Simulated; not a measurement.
# F4Fe: levels of theory

The task, for F4Fe: compare levels of theory; the runs are relaxing the atoms, batch in weak fields and harmonic vibrations.

Computed with an electronic-structure code (DFT unrestricted B3LYP, scalar-relativistic (X2C), Gaussian basis x2c-TZVPPall, and further levels as typed in the inputs, unless a step's input says otherwise).

## Step 1: The structure to begin with

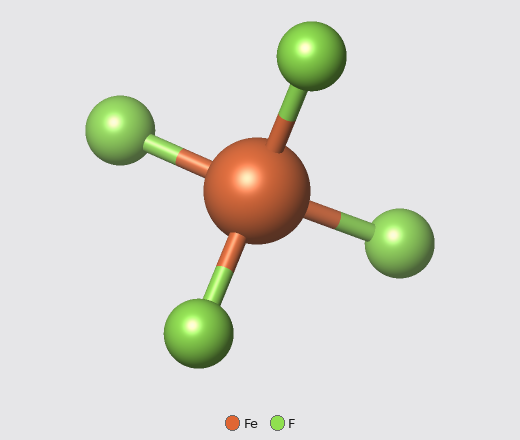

Start, viewed face on; iron orange, fluorine green.

Coordinates:

```xyz
5

Fe   -0.0041   -0.0033    0.0008
F     1.5725   -0.0022    0.6960
F    -1.5882    0.0185    0.6966
F    -0.0009    1.5833   -0.7050
F    -0.0098   -1.5896   -0.6917
```

## Step 2: Relaxing the atoms: F4Fe

input.yaml

```yaml
relax:
  f_tol: 0.001
  max_steps: 200
crystal:
  periodic: [false, false, false]
  atoms:
    - { symbol: Fe, position_ang: [-0.004148, -0.003334, 0.000811] }
    - { symbol: F, position_ang: [1.572523, -0.002186, 0.696022] }
    - { symbol: F, position_ang: [-1.588205, 0.018494, 0.696598] }
    - { symbol: F, position_ang: [-0.00086, 1.583313, -0.704968] }
    - { symbol: F, position_ang: [-0.009827, -1.589622, -0.69166] }
magnetization:
  spin_polarized: true
  initial_magnetization: 2
basis:
  gaussian: { orbitals: x2c-TZVPPall }
hamiltonian:
  xc: { name: B3LYP }
output:
  orbitals: {}
```

The run is started by

```
> dft run input.yaml --threads 4 --pin off --max-ram 8192MiB --backend cpu --events-out ev --progress --plain --runs-dir out
```

The log of the run (excerpt; [...] marks lines left out):

```text
Warning: RAYON_NUM_THREADS=4 ignored (pool sized by the plan → 4); use --threads N
[...]
Functional definition: B3LYP
[...]
1161 factors; their error is unknown
[...]
mean field -45514.61270254 eV, -1672.6311659059 hartree, gradient 1.8e-6 eV, S^2 2.815493; 18 other end points of the search recorded, 0 dependent functions left out
[...]
reference -45514.61291387 eV, -1672.6311736722 hartree; 32, 30 occupied and 156, 158 virtual orbitals, 1161 factors
relax step   1: F+E_penalty+E_count = -45514.61270254 eV  Δ(F+E_penalty+E_count) = +0.000e0 eV  max|allowed force component| = 9.125e-1 eV/Å  Δτ_max = 0.0000 Å  (998 SCF iters, accepted)
[...]
relax step   3: F+E_penalty+E_count = -45514.73505836 eV  Δ(F+E_penalty+E_count) = -5.641e-2 eV  max|allowed force component| = 1.968e-1 eV/Å  Δτ_max = 0.0752 Å  (208 SCF iters, accepted)
[...]
relax step   5: F+E_penalty+E_count = -45514.74184635 eV  Δ(F+E_penalty+E_count) = -1.985e-3 eV  max|allowed force component| = 3.166e-2 eV/Å  Δτ_max = 0.0292 Å  (179 SCF iters, accepted)
[...]
relax step   7: F+E_penalty+E_count = -45514.74210634 eV  Δ(F+E_penalty+E_count) = +4.532e-5 eV  max|allowed force component| = 8.155e-2 eV/Å  Δτ_max = 0.0032 Å  (157 SCF iters, rejected (line search))
[...]
relax step   9: F+E_penalty+E_count = -45514.74219287 eV  Δ(F+E_penalty+E_count) = -2.759e-6 eV  max|allowed force component| = 2.199e-3 eV/Å  Δτ_max = 0.0005 Å  (145 SCF iters, accepted)
[...]
relax step  10: F+E_penalty+E_count = -45514.74219310 eV  Δ(F+E_penalty+E_count) = -2.283e-7 eV  max|allowed force component| = 4.447e-4 eV/Å  Δτ_max = 0.0002 Å  (134 SCF iters, accepted)
1161 factors; their error is unknown
[...]
mean field -45514.74219310 eV, -1672.6359245959 hartree, gradient 5.6e-6 eV, S^2 2.568019; 11 other end points of the search recorded, 0 dependent functions left out
[...]
reference -45514.74240413 eV, -1672.6359323512 hartree; 32, 30 occupied and 156, 158 virtual orbitals, 1161 factors
Total energy: -45514.74240413 eV, -1672.6359323512 hartree
Relativity: scalar
Atom 0 at    -0.004845     0.000574    -0.142052 Å, force    -0.000011    -0.000016    -0.000047 eV/Å
Atom 1 at     1.447058    -0.001431     0.732479 Å, force    -0.000032    -0.000005    -0.000082 eV/Å
Atom 2 at    -1.461418     0.011913     0.732015 Å, force    -0.000445     0.000001     0.000378 eV/Å
Atom 3 at     0.001784     1.619474    -0.671451 Å, force     0.000245     0.000370    -0.000133 eV/Å
Atom 4 at    -0.013096    -1.623865    -0.654188 Å, force     0.000243    -0.000350    -0.000117 eV/Å
Dipole moment:     0.001338    -0.001063    -0.198564 e Å
```

Wall time 3.6 min (4 threads of Arm Neoverse V2, shared host); peak memory 0.9 GiB.

Step by step:

```
step  energy from step 1 (eV)  largest force component (eV/Å)
   1                   0.0000                          0.9125
   2                  -0.0659                          0.5042
   3                  -0.1224                          0.1968
   4                  -0.1272                          0.0354
   5                  -0.1291                          0.0317
   6                  -0.1294                          0.0363
   7                  -0.1294                          0.0815
   8                  -0.1295                          0.0086
   9                  -0.1295                          0.0022
  10                  -0.1295                          0.0004
```

Step 1 is the start. Step 7 was tried and not accepted.

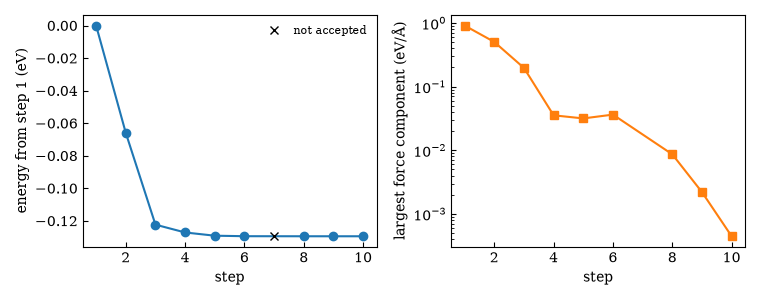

Energy and largest force along the relaxation.

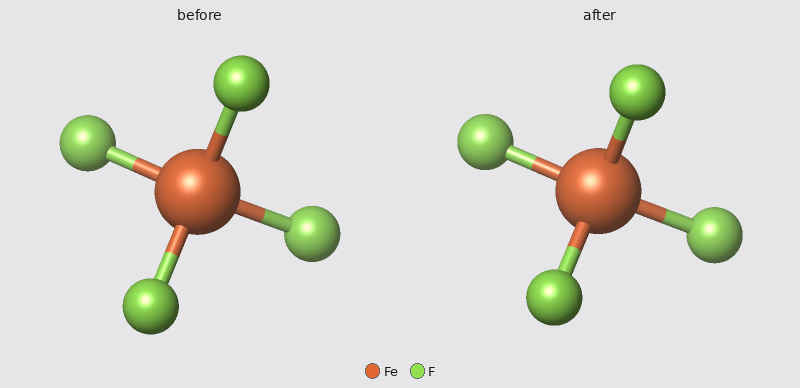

Before and after, at one scale.

Before: Bond lengths: Fe1–F2 1.723 Å, Fe1–F3 1.730 Å, Fe1–F4 1.737 Å, Fe1–F5 1.731 Å. Angles: F2–Fe1–F3 132.5°, F2–Fe1–F4 99.3°, F2–Fe1–F5 99.5°, F3–Fe1–F4 98.8°, F3–Fe1–F5 99.8°, F4–Fe1–F5 132.4°.

After: Bond lengths: Fe1–F2 1.695 Å, Fe1–F3 1.699 Å, Fe1–F4 1.703 Å, Fe1–F5 1.703 Å. Angles: F2–Fe1–F3 118.0°, F2–Fe1–F4 99.1°, F2–Fe1–F5 99.1°, F3–Fe1–F4 99.0°, F3–Fe1–F5 99.0°, F4–Fe1–F5 144.4°.

## Step 3: Batch in weak fields

It takes final geometries of earlier steps.

input.yaml

```yaml
magnetization:
  spin_polarized: true
  initial_magnetization: 2
hamiltonian:
  xc: { name: B3LYP }
batch:
  members: [f0p.yaml, f0m.yaml, f1p.yaml, f1m.yaml, f2p.yaml, f2m.yaml]
output:
  forces: true
# f0m.yaml, one of 6 members:
crystal:
  periodic: [false, false, false]
  atoms:
    - { symbol: Fe, position_ang: [-0.00484465, 0.00057358, -0.14205238] }
    - { symbol: F, position_ang: [1.44705787, -0.00143128, 0.73247899] }
    - { symbol: F, position_ang: [-1.46141806, 0.01191313, 0.73201548] }
    - { symbol: F, position_ang: [0.0017842, 1.61947428, -0.67145119] }
    - { symbol: F, position_ang: [-0.01309635, -1.62386472, -0.6541879] }
basis:
  gaussian:
    orbitals: x2c-TZVPPall
    point_charges:
      - { charge: 2.500062, position_ang: [59.993897, 0.001333, -0.000639] }
      - { charge: -2.500062, position_ang: [-60.006103, 0.001333, -0.000639] }
```

The log of the run (excerpt; [...] marks lines left out):

```text
Warning: RAYON_NUM_THREADS=4 ignored (pool sized by the plan → 4); use --threads N
[...]
[... 1 set-up line as earlier in the session ...]
[...]
Member 3: Total energy: -45514.74250552 eV, -1672.6359360771 hartree
Member 3: Relativity: scalar
Member 3: Atom 0 at    -0.004845     0.000574    -0.142052 Å, force    -0.000060    -0.050298     0.000042 eV/Å
Member 3: Atom 1 at     1.447058    -0.001431     0.732479 Å, force    -0.000041     0.004609    -0.000076 eV/Å
Member 3: Atom 2 at    -1.461418     0.011913     0.732015 Å, force    -0.000528     0.004630     0.000435 eV/Å
Member 3: Atom 3 at     0.001784     1.619474    -0.671451 Å, force     0.000300     0.020883    -0.005522 eV/Å
Member 3: Atom 4 at    -0.013096    -1.623865    -0.654188 Å, force     0.000329     0.020189     0.005121 eV/Å
Member 3: Dipole moment:     0.001335    -0.009090    -0.198553 e Å
Member 2: Total energy: -45514.74246337 eV, -1672.6359345282 hartree
[...]
Member 4: Atom 2 at    -1.461418     0.011913     0.732015 Å, force     0.004913    -0.000056    -0.009266 eV/Å
Member 4: Atom 3 at     0.001784     1.619474    -0.671451 Å, force     0.000210     0.006105    -0.007787 eV/Å
Member 4: Atom 4 at    -0.013096    -1.623865    -0.654188 Å, force     0.000151    -0.005941    -0.007649 eV/Å
Member 4: Dipole moment:     0.001311    -0.001077    -0.193097 e Å
Member 5: Total energy: -45514.74643235 eV, -1672.6360803857 hartree
Member 5: Relativity: scalar
Member 5: Atom 0 at    -0.004845     0.000574    -0.142052 Å, force    -0.000419     0.000069    -0.034702 eV/Å
Member 5: Atom 1 at     1.447058    -0.001431     0.732479 Å, force     0.005619    -0.000003     0.009741 eV/Å
Member 5: Atom 2 at    -1.461418     0.011913     0.732015 Å, force    -0.005817     0.000047     0.010058 eV/Å
Member 5: Atom 3 at     0.001784     1.619474    -0.671451 Å, force     0.000286    -0.005342     0.007493 eV/Å
Member 5: Atom 4 at    -0.013096    -1.623865    -0.654188 Å, force     0.000331     0.005230     0.007397 eV/Å
Member 5: Dipole moment:     0.001365    -0.001050    -0.204029 e Å
```

It took 4.7 min on 4 threads of Arm Neoverse V2, shared host; peak memory 3.1 GiB.

## Step 4: Harmonic vibrations

It takes the final geometry of step 3.

input.yaml

```yaml
crystal:
  periodic: [false, false, false]
  atoms:
    - { symbol: Fe, position_ang: [-0.00484465, 0.00057358, -0.14205238] }
    - { symbol: F, position_ang: [1.44705787, -0.00143128, 0.73247899] }
    - { symbol: F, position_ang: [-1.46141806, 0.01191313, 0.73201548] }
    - { symbol: F, position_ang: [0.0017842, 1.61947428, -0.67145119] }
    - { symbol: F, position_ang: [-0.01309635, -1.62386472, -0.6541879] }
magnetization:
  spin_polarized: true
  initial_magnetization: 2
basis:
  gaussian: { orbitals: x2c-TZVPPall }
hamiltonian:
  xc: { name: B3LYP }
phonons: {}
```

The run is started by

```
> dft run input.yaml --threads 4 --pin off --max-ram 8192MiB --backend cpu --events-out ev --progress --plain --runs-dir out
```

The log of the run (excerpt; [...] marks lines left out):

```text
Warning: RAYON_NUM_THREADS=4 ignored (pool sized by the plan → 4); use --threads N
[...]
[... 1 set-up line as earlier in the session ...]
[...]
1161 factors; their error is unknown
[...]
mean field -45514.74219310 eV, -1672.6359245961 hartree, gradient 6.2e-6 eV, S^2 2.568018; 12 other end points of the search recorded, 0 dependent functions left out
[...]
reference -45514.74240413 eV, -1672.6359323513 hartree; 32, 30 occupied and 156, 158 virtual orbitals, 1161 factors
[...]
1161 factors; their error is unknown
mean field -45514.74212634 eV, -1672.6359221428 hartree, gradient 1.8e-6 eV, S^2 2.568232; 0 other end points of the search recorded, 0 dependent functions left out
[...]
reference -45514.74233738 eV, -1672.6359298984 hartree; 32, 30 occupied and 156, 158 virtual orbitals, 1161 factors
[...]
1161 factors; their error is unknown
[...]
1161 factors; their error is unknown
[...]
mean field -45514.74218158 eV, -1672.6359241726 hartree, gradient 1.6e-6 eV, S^2 2.568349; 0 other end points of the search recorded, 0 dependent functions left out
[...]
reference -45514.74239261 eV, -1672.6359319280 hartree; 32, 30 occupied and 156, 158 virtual orbitals, 1161 factors
Total energy: -45514.74240413 eV, -1672.6359323513 hartree
Relativity: scalar
Atom 0 at    -0.004845     0.000574    -0.142052 Å, force    -0.000013    -0.000000    -0.000047 eV/Å
Atom 1 at     1.447058    -0.001431     0.732479 Å, force    -0.000031    -0.000000    -0.000082 eV/Å
Atom 2 at    -1.461418     0.011913     0.732015 Å, force    -0.000444     0.000004     0.000377 eV/Å
Atom 3 at     0.001784     1.619474    -0.671451 Å, force     0.000246     0.000358    -0.000126 eV/Å
Atom 4 at    -0.013096    -1.623865    -0.654188 Å, force     0.000243    -0.000362    -0.000123 eV/Å
Dipole moment:     0.001338    -0.001063    -0.198564 e Å
Vibrations: 119.58 205.81 209.73 247.59 251.81 671.39 687.80 763.45 788.57 cm⁻¹, zero-point energy 0.244604 eV
```

Wall time 98 s (4 threads of Arm Neoverse V2, shared host); peak memory 0.9 GiB.

Harmonic frequencies from the force constants, with rigid motions projected out (i: imaginary):

| mode | cm⁻¹ | IR (km/mol) |
| --- | --- | --- |
| 1 | 120 | 6.8 |
| 2 | 206 | 22.9 |
| 3 | 210 | 0.1 |
| 4 | 248 | 4.9 |
| 5 | 252 | 10.8 |
| 6 | 671 | 64.9 |
| 7 | 688 | 12.9 |
| 8 | 763 | 123.8 |
| 9 | 788 | 225.7 |

## Step 5: Relaxing the atoms: unrestricted PBE0 (X2C), Gaussian basis x2c-TZVPPall

input.yaml

```yaml
relax:
  f_tol: 0.001
  max_steps: 200
crystal:
  periodic: [false, false, false]
  atoms:
    - { symbol: Fe, position_ang: [-0.004148, -0.003334, 0.000811] }
    - { symbol: F, position_ang: [1.572523, -0.002186, 0.696022] }
    - { symbol: F, position_ang: [-1.588205, 0.018494, 0.696598] }
    - { symbol: F, position_ang: [-0.00086, 1.583313, -0.704968] }
    - { symbol: F, position_ang: [-0.009827, -1.589622, -0.69166] }
magnetization:
  spin_polarized: true
  initial_magnetization: 2
basis:
  gaussian: { orbitals: x2c-TZVPPall }
hamiltonian:
  xc: pbe0
```

The run is started by

```
> dft run input.yaml --threads 4 --pin off --max-ram 8192MiB --backend cpu --events-out ev --progress --plain --runs-dir out
```

The log of the run (excerpt; [...] marks lines left out):

```text
Warning: RAYON_NUM_THREADS=4 ignored (pool sized by the plan → 4); use --threads N
[...]
Functional definition: PBE0
[...]
1161 factors; their error is unknown
[...]
mean field -45496.80119718 eV, -1671.9766051570 hartree, gradient 1.7e-6 eV, S^2 2.863064; 18 other end points of the search recorded, 0 dependent functions left out
[...]
reference -45496.80122609 eV, -1671.9766062192 hartree; 32, 30 occupied and 156, 158 virtual orbitals, 1161 factors
relax step   1: F+E_penalty+E_count = -45496.80119718 eV  Δ(F+E_penalty+E_count) = +0.000e0 eV  max|allowed force component| = 1.238e0 eV/Å  Δτ_max = 0.0000 Å  (1049 SCF iters, accepted)
[...]
relax step   3: F+E_penalty+E_count = -45496.96891444 eV  Δ(F+E_penalty+E_count) = -6.198e-2 eV  max|allowed force component| = 3.260e-1 eV/Å  Δτ_max = 0.0556 Å  (204 SCF iters, accepted)
[...]
1161 factors; their error is unknown
[...]
mean field -45496.97898584 eV, -1671.9831387695 hartree, gradient 1.2e-5 eV, S^2 2.669685; 11 other end points of the search recorded, 0 dependent functions left out
[...]
reference -45496.97901495 eV, -1671.9831398393 hartree; 32, 30 occupied and 156, 158 virtual orbitals, 1161 factors
Total energy: -45496.97901495 eV, -1671.9831398393 hartree
Relativity: scalar
Atom 0 at    -0.004933     0.000623    -0.133354 Å, force    -0.000060     0.000070    -0.000283 eV/Å
Atom 1 at     1.451232    -0.001596     0.711434 Å, force     0.000336     0.000003     0.000164 eV/Å
Atom 2 at    -1.465885     0.011827     0.711338 Å, force    -0.000400     0.000003     0.000245 eV/Å
Atom 3 at     0.001947     1.609459    -0.654857 Å, force     0.000064     0.000054    -0.000051 eV/Å
Atom 4 at    -0.012878    -1.613648    -0.637757 Å, force     0.000059    -0.000131    -0.000076 eV/Å
Dipole moment:     0.001554    -0.001022    -0.190765 e Å
```

It took 3.9 min on 4 threads of Arm Neoverse V2, shared host; peak memory 0.91 GiB.

The steps of the relaxation:

```
step  energy from step 1 (eV)  largest force component (eV/Å)
   1                   0.0000                          1.2383
   2                  -0.1057                          0.6608
   3                  -0.1677                          0.3260
   4                  -0.1744                          0.1376
   5                  -0.1770                          0.0258
   6                  -0.1777                          0.0201
   7                  -0.1778                          0.0072
   8                  -0.1777                          0.0738
   9                  -0.1778                          0.0040
  10                  -0.1778                          0.0004
```

Step 1 is the start. Step 8 was tried and not accepted.

Before: Bond lengths: Fe1–F2 1.723 Å, Fe1–F3 1.730 Å, Fe1–F4 1.737 Å, Fe1–F5 1.731 Å. Angles: F2–Fe1–F3 132.5°, F2–Fe1–F4 99.3°, F2–Fe1–F5 99.5°, F3–Fe1–F4 98.8°, F3–Fe1–F5 99.8°, F4–Fe1–F5 132.4°.

After: Bond lengths: Fe1–F2 1.683 Å, Fe1–F3 1.688 Å, Fe1–F4 1.691 Å, Fe1–F5 1.691 Å. Angles: F2–Fe1–F3 119.8°, F2–Fe1–F4 98.8°, F2–Fe1–F5 98.8°, F3–Fe1–F4 98.7°, F3–Fe1–F5 98.7°, F4–Fe1–F5 144.7°.

## Step 6: Batch in weak fields

It takes final geometries of earlier steps.

input.yaml

```yaml
magnetization:
  spin_polarized: true
  initial_magnetization: 2
hamiltonian:
  xc: pbe0
batch:
  members: [f0p.yaml, f0m.yaml, f1p.yaml, f1m.yaml, f2p.yaml, f2m.yaml]
output:
  forces: true
# f0m.yaml, one of 6 members:
crystal:
  periodic: [false, false, false]
  atoms:
    - { symbol: Fe, position_ang: [-0.00493328, 0.00062296, -0.13335429] }
    - { symbol: F, position_ang: [1.45123201, -0.00159559, 0.71143372] }
    - { symbol: F, position_ang: [-1.46588478, 0.01182661, 0.71133814] }
    - { symbol: F, position_ang: [0.00194724, 1.60945854, -0.65485729] }
    - { symbol: F, position_ang: [-0.01287819, -1.61364752, -0.63775729] }
basis:
  gaussian:
    orbitals: x2c-TZVPPall
    point_charges:
      - { charge: 2.500062, position_ang: [59.993897, 0.001333, -0.000639] }
      - { charge: -2.500062, position_ang: [-60.006103, 0.001333, -0.000639] }
```

The log of the run (excerpt; [...] marks lines left out):

```text
Warning: RAYON_NUM_THREADS=4 ignored (pool sized by the plan → 4); use --threads N
[...]
[... 1 set-up line as earlier in the session ...]
[...]
Member 3: Total energy: -45496.97911298 eV, -1671.9831434421 hartree
Member 3: Relativity: scalar
Member 3: Atom 0 at    -0.004933     0.000623    -0.133354 Å, force    -0.000113    -0.052078    -0.000186 eV/Å
Member 3: Atom 1 at     1.451232    -0.001596     0.711434 Å, force     0.000321     0.004712     0.000166 eV/Å
Member 3: Atom 2 at    -1.465885     0.011827     0.711338 Å, force    -0.000483     0.004639     0.000306 eV/Å
Member 3: Atom 3 at     0.001947     1.609459    -0.654857 Å, force     0.000168     0.021446    -0.005668 eV/Å
Member 3: Atom 4 at    -0.012878    -1.613648    -0.637757 Å, force     0.000106     0.021295     0.005383 eV/Å
Member 3: Dipole moment:     0.001552    -0.008795    -0.190754 e Å
Member 0: Total energy: -45496.97911773 eV, -1671.9831436164 hartree
[...]
Member 4: Atom 2 at    -1.465885     0.011827     0.711338 Å, force     0.005142    -0.000053    -0.009465 eV/Å
Member 4: Atom 3 at     0.001947     1.609459    -0.654857 Å, force     0.000026     0.005916    -0.007961 eV/Å
Member 4: Atom 4 at    -0.012878    -1.613648    -0.637757 Å, force    -0.000037    -0.005850    -0.007864 eV/Å
Member 4: Dipole moment:     0.001522    -0.001036    -0.185502 e Å
Member 5: Total energy: -45496.98288500 eV, -1671.9832820611 hartree
Member 5: Relativity: scalar
Member 5: Atom 0 at    -0.004933     0.000623    -0.133354 Å, force    -0.000471     0.000167    -0.035570 eV/Å
Member 5: Atom 1 at     1.451232    -0.001596     0.711434 Å, force     0.006158     0.000004     0.010036 eV/Å
Member 5: Atom 2 at    -1.465885     0.011827     0.711338 Å, force    -0.005948     0.000051     0.009994 eV/Å
Member 5: Atom 3 at     0.001947     1.609459    -0.654857 Å, force     0.000108    -0.005793     0.007835 eV/Å
Member 5: Atom 4 at    -0.012878    -1.613648    -0.637757 Å, force     0.000152     0.005571     0.007691 eV/Å
Member 5: Dipole moment:     0.001587    -0.001009    -0.196026 e Å
```

It took 4.6 min on 4 threads of Arm Neoverse V2, shared host; peak memory 3 GiB.

## Step 7: Harmonic vibrations

It takes the final geometry of step 6.

input.yaml

```yaml
crystal:
  periodic: [false, false, false]
  atoms:
    - { symbol: Fe, position_ang: [-0.00493328, 0.00062296, -0.13335429] }
    - { symbol: F, position_ang: [1.45123201, -0.00159559, 0.71143372] }
    - { symbol: F, position_ang: [-1.46588478, 0.01182661, 0.71133814] }
    - { symbol: F, position_ang: [0.00194724, 1.60945854, -0.65485729] }
    - { symbol: F, position_ang: [-0.01287819, -1.61364752, -0.63775729] }
magnetization:
  spin_polarized: true
  initial_magnetization: 2
basis:
  gaussian: { orbitals: x2c-TZVPPall }
hamiltonian:
  xc: pbe0
phonons: {}
```

The run is started by

```
> dft run input.yaml --threads 4 --pin off --max-ram 8192MiB --backend cpu --events-out ev --progress --plain --runs-dir out
```

The log of the run (excerpt; [...] marks lines left out):

```text
Warning: RAYON_NUM_THREADS=4 ignored (pool sized by the plan → 4); use --threads N
[...]
[... 1 set-up line as earlier in the session ...]
[...]
1161 factors; their error is unknown
[...]
mean field -45496.97898583 eV, -1671.9831387694 hartree, gradient 1.0e-5 eV, S^2 2.669682; 10 other end points of the search recorded, 0 dependent functions left out
[...]
reference -45496.97901494 eV, -1671.9831398391 hartree; 32, 30 occupied and 156, 158 virtual orbitals, 1161 factors
[...]
1161 factors; their error is unknown
mean field -45496.97891864 eV, -1671.9831363003 hartree, gradient 1.5e-6 eV, S^2 2.669829; 0 other end points of the search recorded, 0 dependent functions left out
[...]
reference -45496.97894776 eV, -1671.9831373701 hartree; 32, 30 occupied and 156, 158 virtual orbitals, 1161 factors
[...]
1161 factors; their error is unknown
[...]
1161 factors; their error is unknown
mean field -45496.97897377 eV, -1671.9831383262 hartree, gradient 2.4e-6 eV, S^2 2.669927; 0 other end points of the search recorded, 0 dependent functions left out
[...]
reference -45496.97900288 eV, -1671.9831393960 hartree; 32, 30 occupied and 156, 158 virtual orbitals, 1161 factors
Total energy: -45496.97901494 eV, -1671.9831398391 hartree
Relativity: scalar
Atom 0 at    -0.004933     0.000623    -0.133354 Å, force    -0.000060    -0.000001    -0.000280 eV/Å
Atom 1 at     1.451232    -0.001596     0.711434 Å, force     0.000331    -0.000001     0.000160 eV/Å
Atom 2 at    -1.465885     0.011827     0.711338 Å, force    -0.000396     0.000003     0.000247 eV/Å
Atom 3 at     0.001947     1.609459    -0.654857 Å, force     0.000063     0.000091    -0.000064 eV/Å
Atom 4 at    -0.012878    -1.613648    -0.637757 Å, force     0.000062    -0.000092    -0.000063 eV/Å
Dipole moment:     0.001554    -0.001019    -0.190765 e Å
Vibrations: 123.22 207.77 220.07 253.54 259.25 684.60 704.98 779.94 807.23 cm⁻¹, zero-point energy 0.250485 eV
```

Run time: 1.7 min. Hardware: 4 threads of Arm Neoverse V2, shared host; peak memory 0.9 GiB.

Harmonic frequencies from the force constants, with rigid motions projected out (i: imaginary):

| mode | cm⁻¹ | IR (km/mol) |
| --- | --- | --- |
| 1 | 123 | 7.1 |
| 2 | 208 | 25.1 |
| 3 | 220 | 0.1 |
| 4 | 254 | 4.8 |
| 5 | 259 | 10.2 |
| 6 | 685 | 72.9 |
| 7 | 705 | 6.7 |
| 8 | 780 | 139.8 |
| 9 | 807 | 244.4 |

(Part 1 of 2 ends here.)
